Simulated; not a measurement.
# Pair distribution of 62SiO₂–21B₂O₃–8Na₂O–8MgO (mol %) glass

A 62SiO₂–21B₂O₃–8Na₂O–8MgO (mol %) glass at 2.50 g/cm³. 80 atoms were melted at 3000 K with Guillot and Sator's pair potential (2007) with the boron terms of Wang and co-workers (2018) and cooled to 300 K at 50 K/ps. After that the atoms were relaxed with PBEsol in the fixed cell. g(r) compares the number of pairs at each distance with that of a uniform spread of atoms; distances are smeared by 0.07 Å. Other pairs aren't drawn.

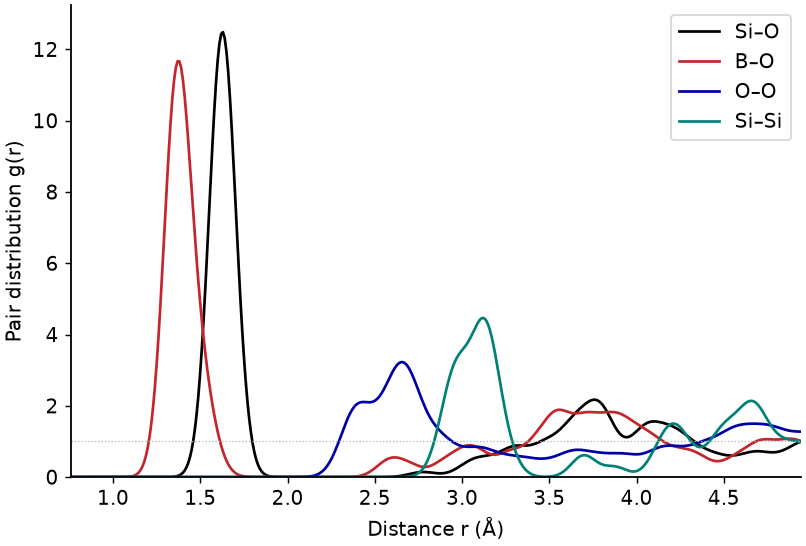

The Si–O bonds average 1.63 Å, with a spread of 0.03 Å, and no Si–O pair lies between 1.70 and 2.75 Å, so neighbours can be counted without a choice of cutoff: every Si atom has four. The B–O bonds average 1.41 Å, with a spread of 0.06 Å, and no B–O pair lies between 1.58 and 2.56 Å, so neighbours can be counted without a choice of cutoff: 3.20 for each B atom on average. Beyond 4.9 Å, half the width of the box, the cell's own copies would show.

Values given without a source come from calculations.

Run time: 95 s on 4 threads of Arm Neoverse V1, shared host (relaxation of atoms, PBEsol, Na4Mg2Si15B10O49, 80 atoms, k-mesh 1×1×1, cutoff 420 eV).
